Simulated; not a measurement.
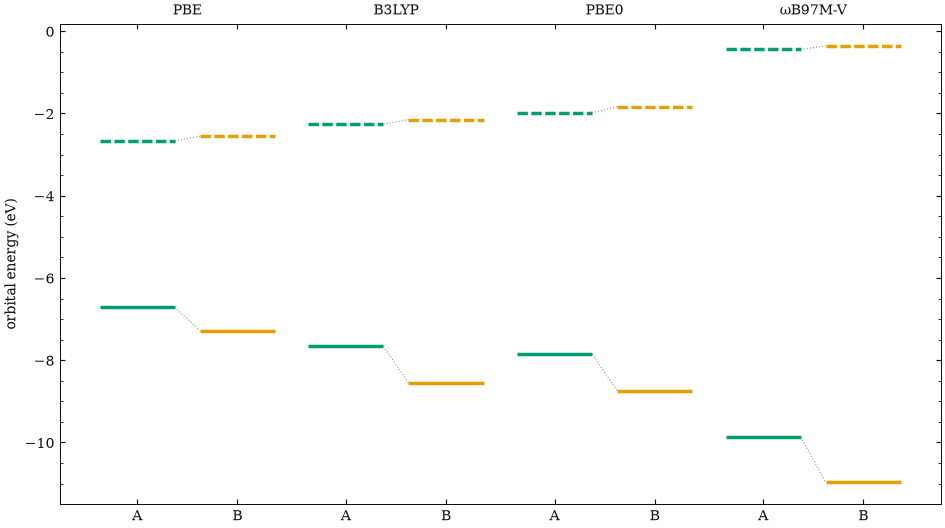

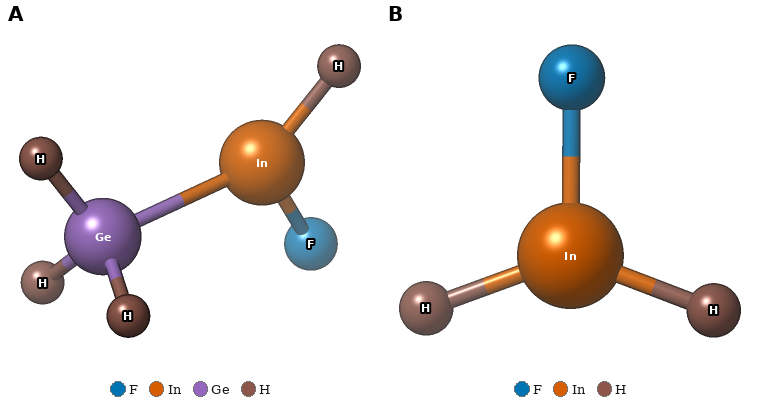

One change: A, InGeH₄F (SMILES [F][InH][GeH3]), becomes B, InH₂F (SMILES [F][InH2]). GeH₃ on In is replaced by H. HOMO (solid) and LUMO (dashed) computed in def2-TZVPP at PBE0-D4/def2-TZVP geometries, both minima by their frequencies, gas phase.

What does the change do to HOMO and LUMO?

PBE: the HOMO falls by 0.56 eV, the LUMO rises by 0.12 eV, and the separation goes from 4.04 to 4.73 eV. B3LYP: the HOMO falls by 0.89 eV, the LUMO rises by 0.11 eV, and the separation goes from 5.41 to 6.40 eV. PBE0: the HOMO falls by 0.88 eV, the LUMO rises by 0.15 eV, and the separation goes from 5.87 to 6.91 eV. ωB97M-V: the HOMO falls by 1.10 eV, the LUMO rises by 0.09 eV, and the separation goes from 9.42 to 10.61 eV.

Do the functionals agree on the effect?

They agree on the direction for both levels; the HOMO shift lies between −1.10 and −0.56 eV and the LUMO shift between 0.09 and 0.15 eV, while the separations themselves differ by up to 5.9 eV between functionals.

Known limits of this run: core potentials past krypton; spin-orbit coupling is left out, and with In it can shift these values.
